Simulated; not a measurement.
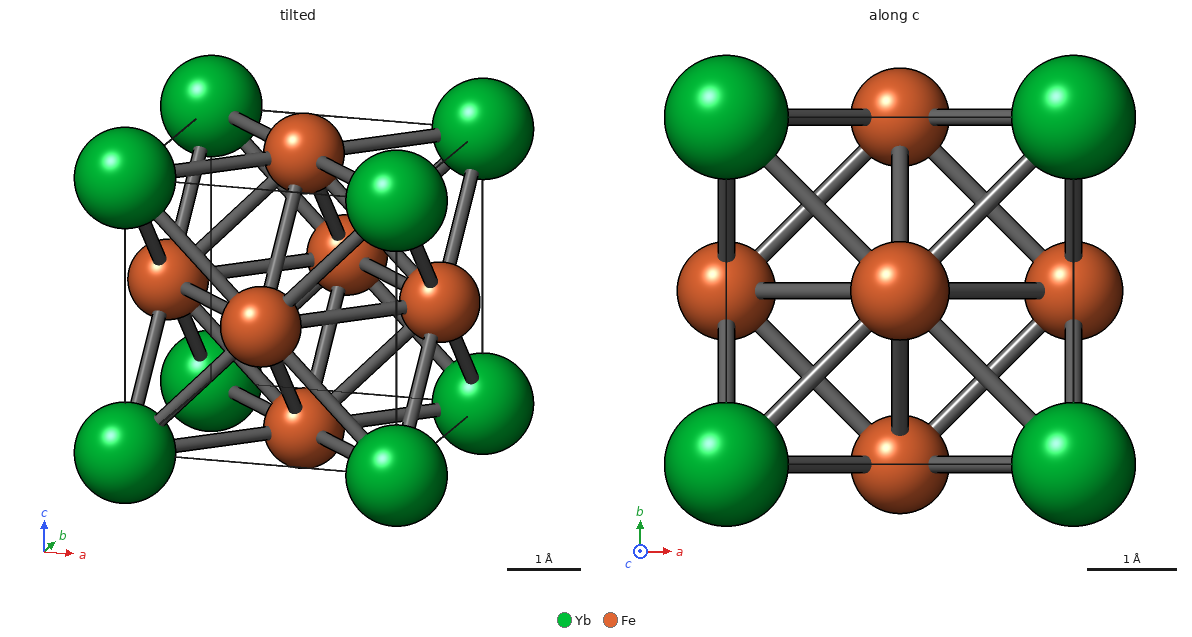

A ball-and-stick rendering, viewed slightly off an axis and along the c axis. The parallelepiped is the conventional unit cell.

YbFe$_{3}$, Cu₃Au (L1₂) type, space group Pm-3m (No. 221), a = 3.915 Å, b = 3.915 Å, c = 3.915 Å, α = 90.00°, β = 90.00°, γ = 90.00°. The cell started as a structure type filled with these elements by a generator (whether the compound takes this form wasn't checked). The cell was then set to another volume. It was run through an electronic-structure code as a DFT input.

This one geometry was computed with an electronic-structure code (DFT, plane waves, PAW) at three levels of theory: PBE, PBEsol and LDA.

Which level gives the highest pressure at this volume, and what does that say about its equilibrium volume?

Highest: PBE (0.0 GPa), which points to the largest equilibrium volume. Lowest, with the smallest volume: LDA (-12.3 GPa). Levels within 0.5 GPa of each other can't be told apart.

How does the band gap change with the level of theory?

All levels give a metal.

Collect the results in a table.

| level | cutoff (eV) | k-mesh of the run's cell | gap (eV) | pressure (GPa) | absolute moment (μB/atom) |
| --- | --- | --- | --- | --- | --- |
| PBE | 420 | 8×8×8 | metal | 0.0 | 2.06 |
| PBEsol | 420 | 8×8×8 | metal | -6.7 | 2.05 |
| LDA | 420 | 8×8×8 | metal | -12.3 | 1.98 |

Gaps are taken on the k-mesh, the band path or extra points of each run.

Wall time of the runs with 4 atoms in the input: PBEsol single point, 13 s; LDA single point, 15 s; PBE single point, 28 s. They ran on 2 threads of Arm Neoverse V2. Launch command: `dft run input.yaml --threads 2 --pin off --max-ram 2662MiB --backend cpu --events-out ev --progress --plain --runs-dir out`. The times give a sense of scale, and aren't a controlled comparison. The hosts were shared with other jobs. The program was a development build.
